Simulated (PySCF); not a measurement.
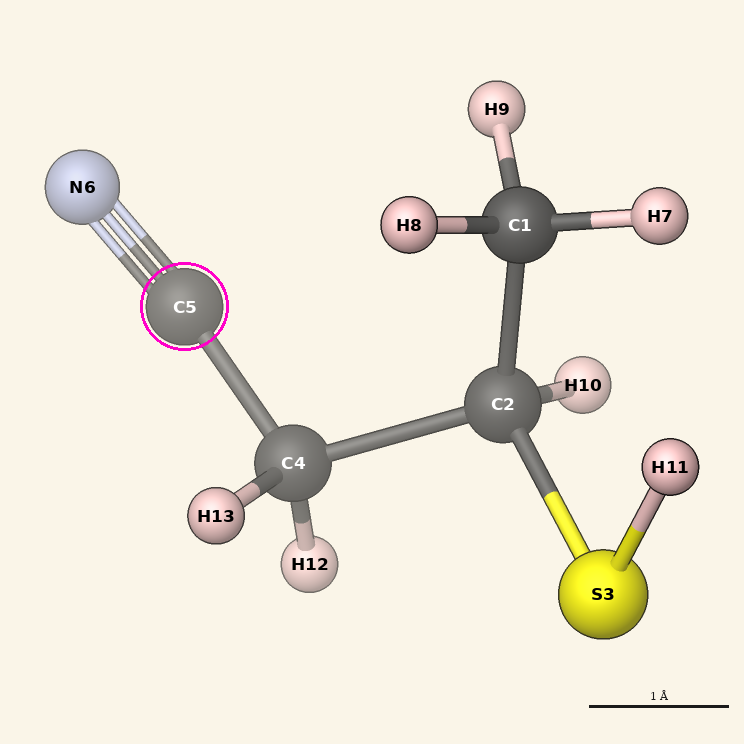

Orthographic view. Atoms fade into the background with distance from the viewer. Geometry: a frame of a GFN2-xTB molecular-dynamics simulation, not a minimum.

**Which atoms are bonded to the circled atom?**

The circled atom is C5; it is bonded to C4, N6.

**Which two atoms are farthest apart in space?**

N6 and H11, 5.44 Å.

**Of C4 and H13, which is nearer the viewer?**

H13; the bond to C4 points away from the viewer, so it looks shorter than its 1.18 Å.

**What is the shortest path along bonds from the circled atom to H11?**

C5–C4–C2–S3–H11, 4 bonds; through space the two are 4.54 Å apart.

The PBE0/pcSseg-1 NMR shielding run behind this (13 atoms in its input) took 37 s of wall time on one thread (processor not recorded).
